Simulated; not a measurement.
**AlH$_{5}$O$_{2}$Si: density, localisation and related maps**

The calculation's input:

```
crystal:
  periodic: [false, false, false]
  atoms:
    - { symbol: Al, position_ang: [0.0, 0.0, 0.0] }
    - { symbol: O, position_ang: [1.2704, 0.0, 1.5187] }
    - { symbol: H, position_ang: [0.3609, -0.2814, 1.8559] }
    - { symbol: H, position_ang: [1.7458, 0.0, 0.2228] }
    - { symbol: O, position_ang: [-1.5415, 0.0, -0.89] }
    - { symbol: Si, position_ang: [-2.6907, -1.2238, -0.8267] }
    - { symbol: H, position_ang: [-2.2881, -2.2198, 0.162] }
    - { symbol: H, position_ang: [-3.9833, -0.6595, -0.4496] }
    - { symbol: H, position_ang: [-2.8007, -1.8572, -2.1376] }
basis:
  gaussian: { orbitals: def2-SVP }
hamiltonian:
  xc: pbe
relax:
  f_tol: 0.15
  max_steps: 25
  restrain:
    - { distance: [1, 3], at: 2.21, k: 30.0 }
    - { distance: [0, 1], at: 1.78, k: 30.0 }
    - { distance: [0, 3], at: 1.56, k: 30.0 }
output:
  orbitals: {}
```

Launched as:

```sh
dft run input.yaml --threads 2 --pin off --max-ram 3072MiB --backend cpu --events-out ev --progress --plain --runs-dir out
```

The fields are those of the run's last geometry, not of the input's.

Not at a stationary point (largest force 1.4 eV/Å).

Level of theory: RKS PBE/def2-SVP.

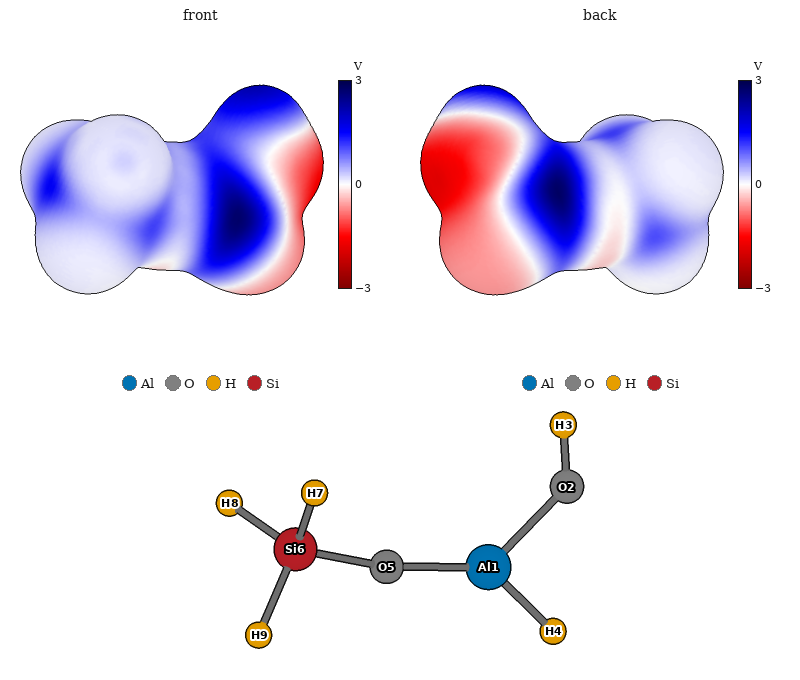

Figure 1. The molecular electrostatic potential painted on the density surface at 0.002 e/bohr³, seen from the front and from behind; red is negative and blue positive. The bare structure is drawn below in the same view.

**Which sites attract a positive test charge, and which a negative one?**

A positive charge is drawn to the negative regions and a negative charge to the positive ones. The most negative region (about −1.7 V, or −39 kcal/mol for a unit charge) lies over O2, the most positive (about +2.7 V, or +62 kcal/mol for a unit charge) over Al1. O2 is a likely acceptor of a hydrogen bond.

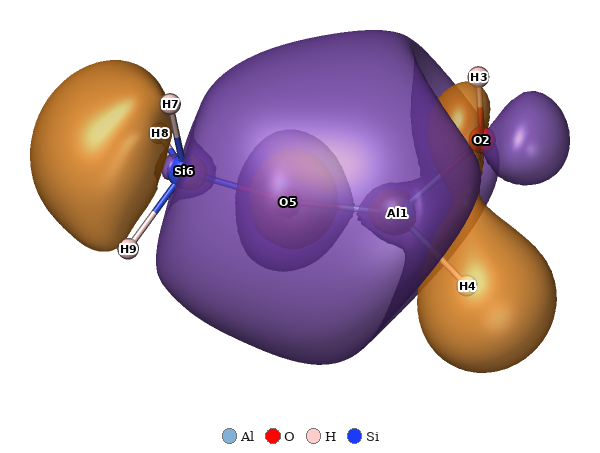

Figure 2. The LUMO at ±0.05 Å⁻³ᐟ² (orange and purple are the two phases), seen across its widest extent.

**Where does this orbital lie, and at what energy?**

By Hirshfeld shares it lies mainly on Al1 (about 45 %), Si6 (about 20 %), O5 (about 10 %), H4 (about 10 %) and O2 (about 5 %). Its energy is −1.27 eV.

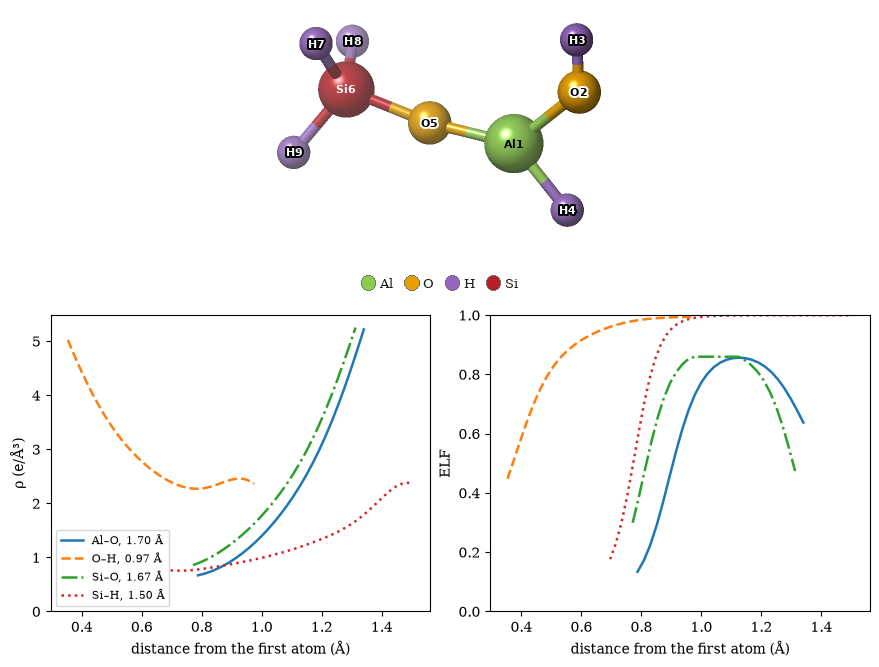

Figure 3. Total electron density and electron localisation function along straight lines between neighbouring atoms. The curves leave out the atomic cores. The structure is drawn too.

**Compare the contacts.**

Al–O (1.70 Å): ρ at the midpoint is about 0.79 e/Å³; the ELF peaks at about 0.85 in the valence shell of O, 0.6 Å from its nucleus, and is about 0.30 at the midpoint.
O–H (0.97 Å): ρ at the midpoint is about 3.5 e/Å³; the ELF climbs to about 1 towards the hydrogen, as it does in any bond to H (a covalent bond by its length).
Si–O (1.67 Å): ρ is about 1 e/Å³ halfway; the ELF peaks at about 0.85 between the atoms, as expected for a shared but strongly polarised pair.
Si–H (1.50 Å): the density is about 0.76 e/Å³ at the midpoint; the ELF climbs to about 1 towards the hydrogen.

Timing: the PBE/def2-SVP relaxation behind this (9 atoms in its input) took 14 s of wall time on 2 threads of Arm Neoverse V2, with a peak memory of 0.12 GiB. The host was shared, and the program was a development build.
